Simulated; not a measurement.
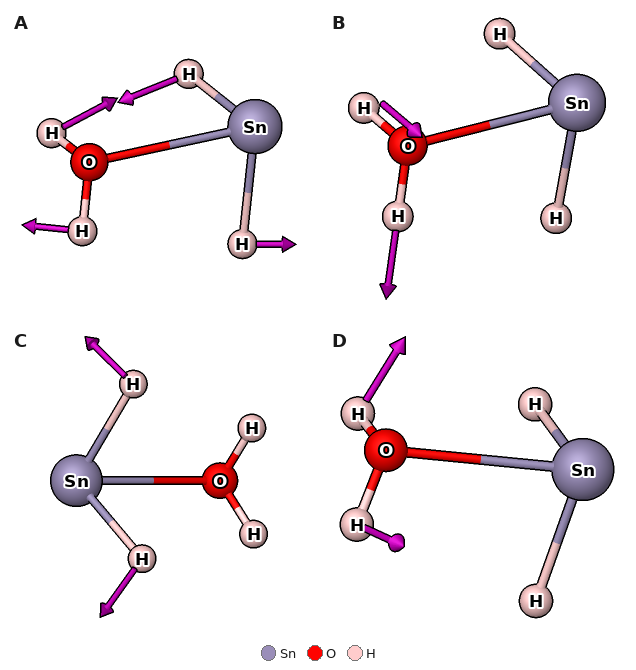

4 normal modes of one molecule or complex, as arrows. Harmonic vibrations computed with RKS PBE0-D4/def2-TZVP, core potentials on Sn at a stationary point of the same level.

Question: Match the panels to the wavenumbers 340 cm⁻¹, 777 cm⁻¹, 1633 cm⁻¹, 3909 cm⁻¹.

Answer: A: 340 cm⁻¹, H–O–Sn bending
B: 3909 cm⁻¹, out-of-phase stretching of 2 O–H bonds
C: 777 cm⁻¹, H–Sn–H bending
D: 1633 cm⁻¹, H–O–H bending

The PBE0-D4/def2-TZVP vibrational analysis behind this (6 atoms in its input) took 23 s of wall time on 2 threads of Intel Xeon 6975P-C. The host was shared, and the program was a development build.
